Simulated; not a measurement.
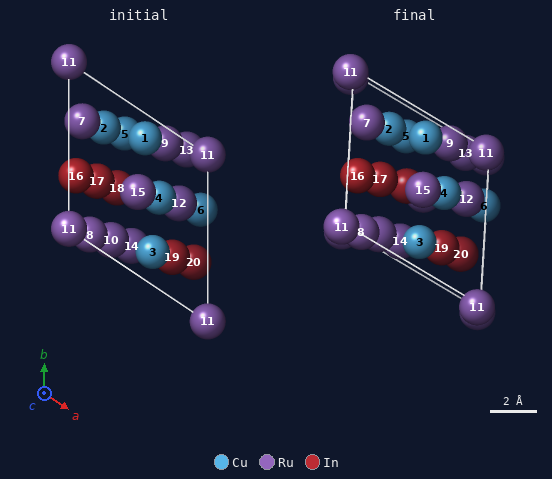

The structure of crystalline In₅Cu₆Ru₉ (a generated structure, set up in P1) (coarse preliminary run) before (left) and after (right) a relaxation, at one scale.

A spheres-only model of the cell of the calculation, seen along the c axis.

Case: elements placed on the fcc lattice with like neighbours.

Method: DFT PBE, scalar-relativistic, plane waves, PAW. Set-up: plane-wave cutoff 420 eV; k-point mesh 2 × 2 × 2; occupations gaussian; smearing width 0.1 eV; mesh shifted by (0.5, 0.5, 0.5); no spin polarisation; cell and atoms relaxed; force threshold 0.04 eV/Å; at most 50 steps.

### Describe what moved and what it gained.

In18 moves most relative to the cell: 0.47 Å roughly along [2 1 1]. Largest moves by element: In 0.47 Å, Cu 0.41 Å, Ru 0.38 Å. The drawn cell changes as follows: a 7.589 → 7.236 Å (−4.6 %), b 7.589 → 7.021 Å (−7.5 %), c 7.589 → 7.429 Å (−2.1 %), α 106.6° → 104.2°, β 106.6° → 109.0°, γ 115.4° → 109.6°; the volume changes by −7.6 %. Near-neighbour distances that change, for instance: In18–In20 2.882 → 3.606 Å, Ru11–In18 2.817 → 3.511 Å, Ru12–Ru14 2.836 → 3.516 Å, Cu4–Ru10 2.846 → 3.505 Å. The space group stays P1 (No. 1). Over 9 accepted moves (11 points after the start) the energy falls by 200 meV per atom. The largest force component goes from 1.8 to 0.034 eV/Å. Pressure: −12.82 GPa at the start and 0.04 GPa at the end. The line search rejected the trial step at point 4 of the run. The SCF was repeated once at an unchanged geometry on a basis and grid sized afresh for the cell, which shifted the energy by 0.6 meV per atom at most.

Limits of the set-up: the k-point mesh is coarse for a cell with partly filled bands.

Timing: the PBE cell relaxation behind this (20 atoms in its input) needed 2.5 min of wall time on 4 threads of Arm Neoverse V2, with a peak memory of 1.6 GiB. Launch command: `dft run input.yaml --threads 4 --pin off --max-ram 9216MiB --backend cpu --events-out ev --progress --plain --runs-dir out`. The host was shared with other jobs. The program was a development build.
